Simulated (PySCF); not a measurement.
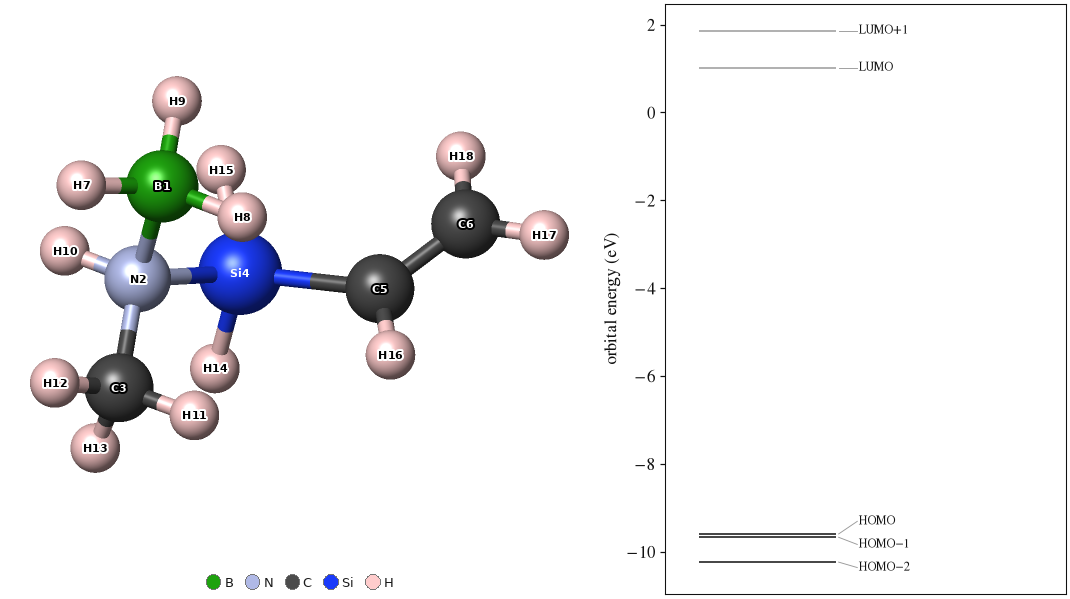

C₃H₁₂BNSi, SMILES [BH3-][N@H+](C)[SiH2]C=C. Kohn-Sham orbital energies near the frontier, ωB97X-D/def2-SVPD with PySCF 2.14.0, at a GFN2-xTB geometry (no frequency check), isolated molecule; empty levels in grey, levels within 0.03 eV side by side.

### Where do the frontier orbitals lie?

HOMO at −9.60 eV, LUMO at 1.02 eV, 10.62 eV apart.

### How far below the HOMO does the next level lie?

0.08 eV.

### List the levels with the atoms that carry most of them (a dash for levels above zero or within 0.03 eV of another, where shares mean little).

```tsv
orbital	energy (eV)	Löwdin shares
LUMO+1	1.86	–
LUMO	1.02	–
HOMO	−9.60	B1 38 %, H7 23 %, H8 17 %
HOMO−1	−9.67	B1 40 %, H9 27 %, H8 12 %
HOMO−2	−10.24	C5 32 %, C6 31 %, Si4 7 %
```

Note: the tight-binding geometry is rougher than a DFT one and adds to the error; one conformer of a flexible molecule; empty levels above zero depend strongly on the basis.

Run time: the TDDFT wB97X-D/def2-SVPD run behind this (18 atoms in its input) took 1.8 min (wall time) on one thread of Intel Xeon at 2.5 GHz, with a peak memory of 0.91 GiB. The host was shared, so the time is rough.
